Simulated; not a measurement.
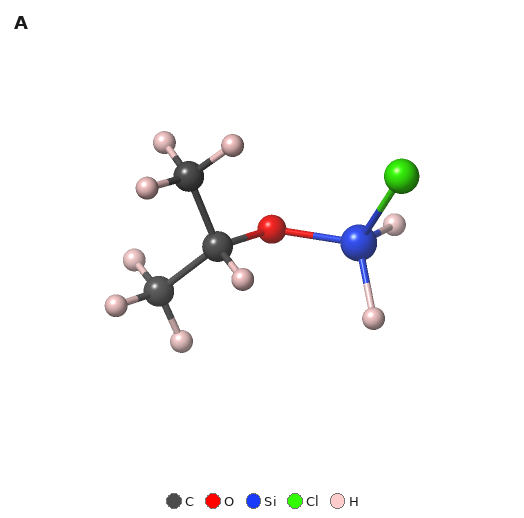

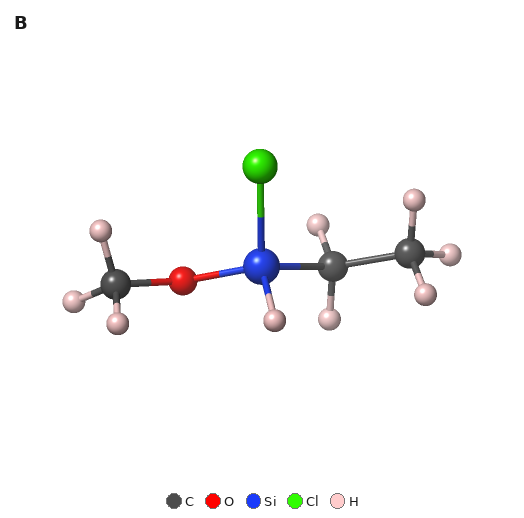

2 stationary structures of one formula. Geometries: PBE0-D4/def2-TZVP. Electronic energies: PBE0-D4/def2-TZVPP, without zero-point energy. No frequency run is at hand to confirm each as a minimum. Each is one conformer, not always the lowest.

Question: How are they related?

Answer: They are constitutional isomers of C3H9ClOSi: A `CC(C)O[SiH2]Cl`, B `CC[Si@@H](Cl)OC`.

Question: Which is lowest in energy, and by how much?

Answer: B is lowest; A lies 0.197 eV above it.

Give E(B) − E(A) in eV at these levels too: CCSD(T)/CBS (MP2 limit from def2-TZVPP and def2-QZVPP plus CCSD(T) − MP2); ωB97X-V/def2-TZVPP; PBE0-D4/def2-TZVP; PBE0-D4/def2-TZVPP; RHF-CCSD(T) (frozen core)/def2-TZVPP; ωB97M-V/def2-TZVPP; RHF-MP2 (frozen core)/def2-QZVPP; r2SCAN-D4/def2-TZVPP.

```tsv
level	E(B) − E(A) (eV)
CCSD(T)/CBS (MP2 limit from def2-TZVPP and def2-QZVPP plus CCSD(T) − MP2)	−0.154
ωB97X-V/def2-TZVPP	−0.160
PBE0-D4/def2-TZVP	−0.189
PBE0-D4/def2-TZVPP	−0.197
RHF-CCSD(T) (frozen core)/def2-TZVPP	−0.144
ωB97M-V/def2-TZVPP	−0.183
RHF-MP2 (frozen core)/def2-QZVPP	−0.163
r2SCAN-D4/def2-TZVPP	−0.180
```

Time and hardware: 14 of the runs behind this (inputs of 15 atoms) needed 7.5 s to 2.9 min of wall time each (median 17 s), on one NVIDIA H100 GPU, with 2 threads of AMD EPYC 7R13 (where recorded). Some hosts and some GPUs were shared with other jobs. The program was a development build.
